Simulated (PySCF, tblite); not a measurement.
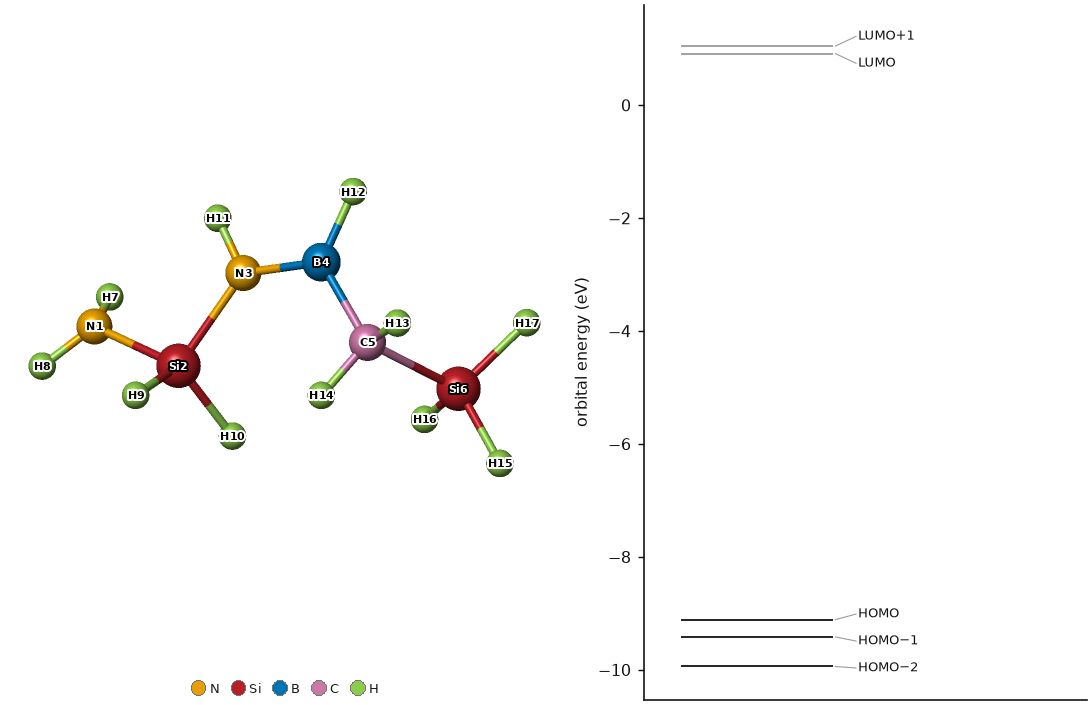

CH₁₁BN₂Si₂, SMILES N[SiH2]NBC[SiH3]. Kohn-Sham orbital energies near the frontier, CAM-B3LYP/def2-SVPD, PySCF, at a GFN2-xTB geometry (a minimum by its frequencies), isolated molecule; empty levels in grey, levels within 0.03 eV side by side.

Question: Where do the frontier orbitals lie?

Answer: HOMO at −9.11 eV, LUMO at 0.91 eV, 10.02 eV apart.

Question: How far below the HOMO does the next level lie?

Answer: 0.31 eV.

Note: the tight-binding geometry is rougher than a DFT one and adds to the error; one conformer of a flexible molecule; empty levels above zero depend strongly on the basis.

This (17 atoms) took 53 s, on one thread of Arm Neoverse V1. The hosts were shared, so the times are rough.
